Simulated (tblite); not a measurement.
# Run report: C3H9N, molecular dynamics

The run: molecular dynamics of C3H9N (isopropylamine). Method and program: GFN2-xTB Langevin dynamics, gas phase (tblite 0.8.0).

It belongs to a series of runs on one base structure; here: H on N replaced by iPr.

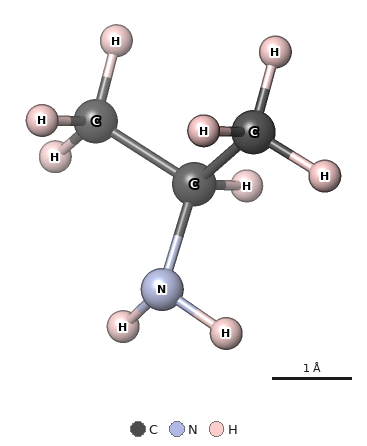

Fig. 1: The starting structure (ball-and-stick view, seen at a tilt). Bond lengths as drawn: C–C 1.53 Å, C–H 1.09 to 1.11 Å, C–N 1.46 Å and H–N 1.01 Å.

The input
```
{"job": {"kind": "md", "xc": "GFN2-xTB", "basis": "xTB", "temperature": 600, "steps": 2000, "every": 50}, "charge": 0, "multiplicity": 1}
C      1.314121    -0.459988     0.014068
C     -0.137240    -0.128076    -0.322815
C     -0.467521     1.311059     0.065053
N     -1.004065    -1.022998     0.433616
H      1.466336    -0.373667     1.086352
H      1.988101     0.221528    -0.498153
H      1.553625    -1.477397    -0.288111
H     -0.275481    -0.236321    -1.417110
H      0.203701     2.003511    -0.436136
H     -1.490285     1.557345    -0.212563
H     -0.363664     1.429811     1.140054
H     -1.978697    -0.834880     0.225572
H     -0.813320    -1.989441     0.192445
```

The first line tells a small driver script what to run in tblite; the rest is the geometry in Å.

Hardware: 1 CPU thread, shared host.

Launch command:
```bash
OMP_NUM_THREADS=1 python <driver script> task.json out
```

What the program printed
```
t/fs     T/K      E/eV
    0.0   500.1   -378.80470
   25.0   384.2   -378.25105
   50.0   427.4   -378.05554
   75.0   381.2   -378.01011
  100.0   606.5   -377.95844
  125.0   457.5   -377.94196
  150.0   546.7   -377.83048
  175.0   391.9   -377.81406
  200.0   490.6   -378.04404
  225.0   573.8   -378.13985
  250.0   415.4   -377.78765
  275.0   688.7   -377.94946
  300.0   476.5   -377.74893
  325.0   596.9   -378.24381
  350.0   485.5   -378.09806
  375.0   398.1   -377.74177
  400.0   593.5   -377.89033
  425.0   604.3   -377.99041
  450.0   508.5   -377.85263
  475.0   588.6   -378.02915
  500.0   650.3   -377.79652
  525.0   489.0   -377.89586
  550.0   660.1   -378.01498
  575.0   579.7   -377.36739
  600.0   819.6   -377.91131
  625.0   836.0   -377.69962
  650.0   702.0   -377.69373
  675.0   842.4   -377.29543
  700.0   726.8   -377.18551
  725.0   772.4   -377.67574
  750.0   939.5   -377.92063
  775.0   682.3   -377.30445
  800.0   725.3   -377.45321
  825.0   709.2   -377.35459
  850.0   809.5   -377.76554
  875.0   597.7   -377.45580
  900.0   567.1   -377.38672
  925.0   703.8   -377.81588
  950.0   625.7   -377.47314
  975.0   899.3   -377.79173
 1000.0   728.4   -377.57947
```

Trajectory as extended XYZ (Å, eV, eV/Å), 8 of the 41 frames kept, from step=0 to step=40
```
13
Properties=species:S:1:pos:R:3:forces:R:3 step=0 time_fs=0.0 energy=-378.80470 temperature=500.1
C     1.3141   -0.4600    0.0141   -0.0008   0.0004   0.0010
C    -0.1372   -0.1281   -0.3228    0.0000   0.0023  -0.0030
C    -0.4675    1.3111    0.0651   -0.0002  -0.0007   0.0010
N    -1.0041   -1.0230    0.4336    0.0022   0.0032  -0.0014
H     1.4663   -0.3737    1.0864    0.0024  -0.0001   0.0021
H     1.9881    0.2215   -0.4982    0.0023  -0.0013   0.0013
H     1.5536   -1.4774   -0.2881    0.0005   0.0005   0.0000
H    -0.2755   -0.2363   -1.4171   -0.0020   0.0010  -0.0023
H     0.2037    2.0035   -0.4361   -0.0024  -0.0024  -0.0024
H    -1.4903    1.5573   -0.2126   -0.0009  -0.0026   0.0012
H    -0.3637    1.4298    1.1401    0.0004  -0.0010   0.0019
H    -1.9787   -0.8349    0.2256    0.0018   0.0012  -0.0009
H    -0.8133   -1.9894    0.1924   -0.0034  -0.0004   0.0015
13
Properties=species:S:1:pos:R:3:forces:R:3 step=6 time_fs=150.0 energy=-377.83048 temperature=546.7
C     1.2531   -0.3997    0.3084   -0.5941   0.4822  -0.3608
C    -0.1478   -0.2247   -0.4175    1.6760  -0.4595   2.8471
C    -0.3818    1.2588   -0.3030   -3.5073   0.4940  -1.8328
N    -1.0230   -0.9569    0.5293    0.7980   0.9848  -1.0134
H     1.3636    0.1164    1.2575   -0.6134   0.0071   0.0803
H     2.0571   -0.0459   -0.2748    0.8942   0.3104  -0.9888
H     1.3642   -1.4306    0.4769    0.3824  -1.3006   0.2765
H     0.0106   -0.7012   -1.4051   -0.7663   0.5169   0.2533
H     0.2873    1.8314   -0.9222    0.2177   0.0887  -0.0702
H    -1.5235    1.5263   -0.7228    2.6141  -0.4882   1.0995
H    -0.3132    1.5595    0.7328   -0.1336   0.0739  -0.0477
H    -1.7804   -0.4261    0.9206   -0.2017  -0.6421  -0.3938
H    -1.0044   -1.9408    0.3682   -0.7660  -0.0676   0.1508
13
Properties=species:S:1:pos:R:3:forces:R:3 step=11 time_fs=275.0 energy=-377.94946 temperature=688.7
C     1.3389   -0.6410    0.1468   -1.4542   1.4654  -0.3727
C    -0.1248   -0.2545   -0.2555   -0.1881  -0.8240   2.6818
C    -0.3644    1.2013   -0.5121   -0.4764  -0.9666  -1.8154
N    -1.1242   -0.6924    0.7518    1.3832  -0.3478   1.5842
H     1.4726   -0.2843    1.2301    0.3742  -0.9591  -1.7351
H     1.8806   -0.0094   -0.6156    0.2933  -0.9464   1.2284
H     1.4007   -1.7217   -0.0958    0.5546   0.9060   0.8517
H    -0.3282   -0.8360   -1.0919   -0.6383  -0.9778  -1.8244
H     0.2147    1.3821   -1.4135   -0.0025   0.9015  -0.0198
H    -1.4665    1.2346   -0.7975    1.3907   0.8879   0.7616
H     0.0321    1.6864    0.3462   -0.4362   1.1203   0.3179
H    -0.9122   -0.3064    1.7176   -0.2020  -0.4393  -1.5235
H    -2.0243   -0.3514    0.4903   -0.5982   0.1800  -0.1347
13
Properties=species:S:1:pos:R:3:forces:R:3 step=17 time_fs=425.0 energy=-377.99041 temperature=604.3
C     1.1168   -0.7452    0.3024   -0.8087  -3.1822   1.5839
C    -0.1485   -0.2685   -0.3396   -0.0968  -0.2195   1.1232
C    -0.0655    1.2364   -0.4263    3.8189   0.2471  -1.1031
N    -1.2372   -0.6208    0.5646   -0.2450  -0.0912  -0.3873
H     1.4613   -0.1790    1.1324    0.0642   0.9117   0.4640
H     1.8448   -0.8133   -0.4190    1.8987  -0.2170  -1.4140
H     0.9819   -1.8047    0.7876    0.0872   1.4726  -1.1550
H    -0.3363   -0.7393   -1.3224    0.1030   0.1734   0.3234
H     0.5149    1.4912   -1.3591   -0.1782  -0.0684   0.7388
H    -1.0141    1.5533   -0.6474   -2.1011   1.5586   0.2998
H     0.5687    1.6786    0.4273   -1.7164  -0.4142  -1.0882
H    -0.8518   -0.5402    1.5138   -0.9345   0.3768  -0.4382
H    -1.9877    0.0342    0.3040    0.1086  -0.5477   1.0526
13
Properties=species:S:1:pos:R:3:forces:R:3 step=23 time_fs=575.0 energy=-377.36739 temperature=579.7
C     0.7048   -1.1077    0.6352    2.2511  -2.7279   0.5330
C    -0.0535   -0.3353   -0.2968   -2.2507   2.5946  -1.4551
C     0.5460    1.0730   -0.5433   -1.8698  -0.2303  -2.0041
N    -1.4588   -0.1097    0.3588   -0.0914  -0.0107  -4.3310
H     0.5087   -0.7024    1.5932   -0.7231  -0.3407   1.2940
H     1.8170   -0.8638    0.5906   -1.0268  -1.1718  -0.6635
H     0.3723   -2.2222    0.4803    1.2350   1.9032   0.9053
H    -0.1772   -0.7633   -1.3464   -0.3023   0.0257   1.4891
H     1.0968    1.1757   -1.5284   -0.9985  -0.0549   1.0332
H    -0.4015    1.6505   -0.4517    1.1029   0.6815  -0.9769
H     1.1666    1.4379    0.1907    1.4537   0.3999   1.7697
H    -1.5324    0.6110    1.0556    0.7911   0.1223   0.4287
H    -1.9659    0.3508   -0.5004    0.4287  -1.1909   1.9776
13
Properties=species:S:1:pos:R:3:forces:R:3 step=29 time_fs=725.0 energy=-377.67574 temperature=772.4
C     0.2519   -1.6088    0.2070   -1.8918   3.1144  -2.4066
C    -0.2614   -0.1310   -0.2635    0.3535  -1.6105   1.1996
C     0.9051    0.8651   -0.5416   -1.2304  -1.2268  -2.4236
N    -1.2178    0.4201    0.7133    1.3075  -0.3159   0.6773
H     0.5025   -1.3495    1.1485    2.5647   0.1814   2.6988
H     0.8097   -2.0258   -0.5812    1.4946  -0.0837  -0.1253
H    -0.5014   -2.2982    0.3952   -2.1698  -0.9452  -0.2279
H    -0.9400   -0.2086   -1.0667   -0.1566  -0.3261  -1.7884
H     1.3270    0.6481   -1.5665    0.2131  -0.3800   1.2292
H     0.3916    1.7827   -0.7981    0.2509   0.7214   0.8070
H     1.6430    0.8769    0.2282    0.2236   0.2770   0.2197
H    -0.7529    0.4472    1.6268   -0.2908  -0.0597   0.0312
H    -1.2554    1.3811    0.4265   -0.6683   0.6538   0.1091
13
Properties=species:S:1:pos:R:3:forces:R:3 step=34 time_fs=850.0 energy=-377.76554 temperature=809.5
C     0.1083   -1.4524   -0.3429    1.3742  -0.0727  -1.1724
C    -0.3085   -0.0177   -0.1753   -2.6789   0.9813  -3.5634
C     0.8561    0.9646   -0.4189    0.6720  -1.5628   0.8475
N    -1.0463    0.1305    1.0218    1.5350  -1.9091   2.1703
H     0.4810   -1.8622    0.5567    0.1602  -0.6378   1.1558
H     1.0247   -1.3858   -0.9938   -1.1785  -0.7981   0.0201
H    -0.7220   -2.0602   -0.7366    0.8199   0.1493   0.1402
H    -1.1603   -0.0295   -1.0396    1.7220   1.3242   1.0936
H     1.4678    0.5699   -1.2318    0.0493   0.2426   0.1355
H     0.6229    1.9595   -0.6218   -0.9610   1.4219  -0.5556
H     1.4690    1.0376    0.5043   -0.1275  -0.4452  -0.3886
H    -0.3199   -0.3552    1.6054   -1.4032   0.4710   0.7120
H    -1.1899    1.0058    1.4868    0.0166   0.8355  -0.5950
13
Properties=species:S:1:pos:R:3:forces:R:3 step=40 time_fs=1000.0 energy=-377.57947 temperature=728.4
C     0.1395   -1.1965   -0.8585    3.3870  -0.1797  -0.7062
C    -0.2714    0.0641   -0.1980   -2.3643   2.0205   0.8772
C     0.8943    1.0186    0.1406   -2.6577   1.1508  -0.4209
N    -1.0623   -0.2936    1.0238   -0.0745   1.7579   1.3578
H     1.2958   -1.1988   -0.7935   -1.4725  -0.5402   0.1390
H    -0.0061   -1.2953   -1.9113   -0.5879   0.4481  -0.7756
H    -0.2363   -2.0869   -0.4346   -0.3747  -0.6061   0.8453
H    -0.8373    0.7767   -0.9354   -0.1165  -1.3923   0.9949
H     1.1293    1.2498   -0.8945    0.4882   1.3890   0.2819
H     0.4868    1.8707    0.8561    1.1388  -1.4175  -1.8403
H     1.7380    0.5636    0.5035    1.6516  -1.0897   1.4935
H    -0.8533    0.4108    1.8027    0.2088  -1.1727  -1.2107
H    -2.0935   -0.1754    1.0289    0.7737  -0.3680  -1.0359
```

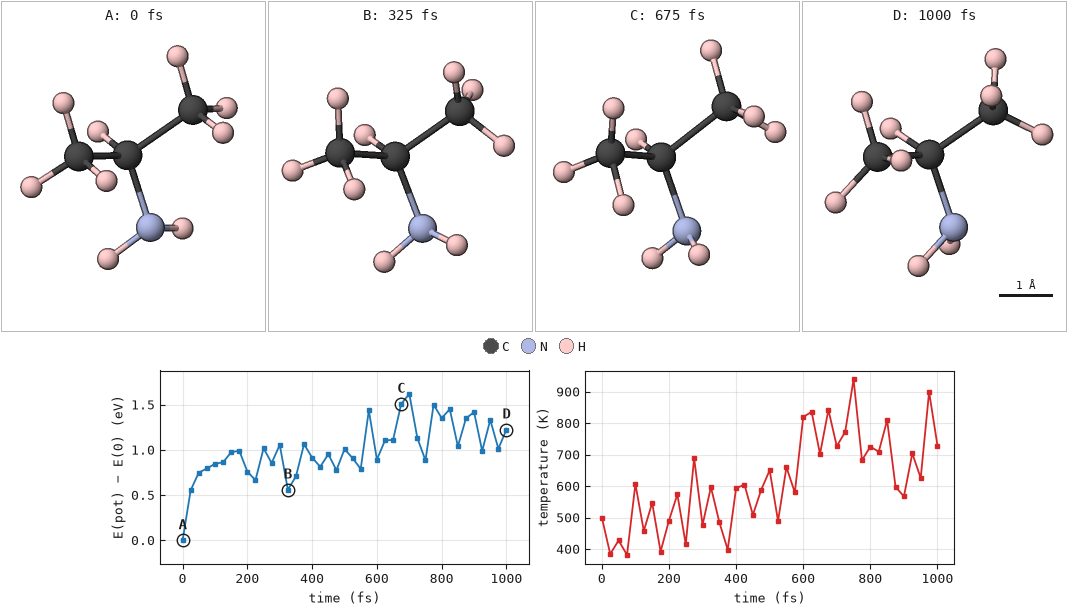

Fig. 2: Frames of the molecular dynamics (ball-and-stick, seen at a tilt) above the curves, on which the letters mark them. The trajectory kept here has 41 frames over 1000 fs. The temperature starts at 500 K, ranges from 381 to 940 K and averages 717 K over the second half. The potential energy ends 1.225 eV above its first value. After an unweighted best fit of the last frame on the first, the root-mean-square displacement is 0.48 Å, and H13 has moved furthest (0.85 Å).

Summary

```tsv
quantity	value
outcome	finished
mean temperature over the second half	717 K
trajectory	41 frames kept, 1000 fs
wall time	18 s
peak memory	0.19 GiB
```
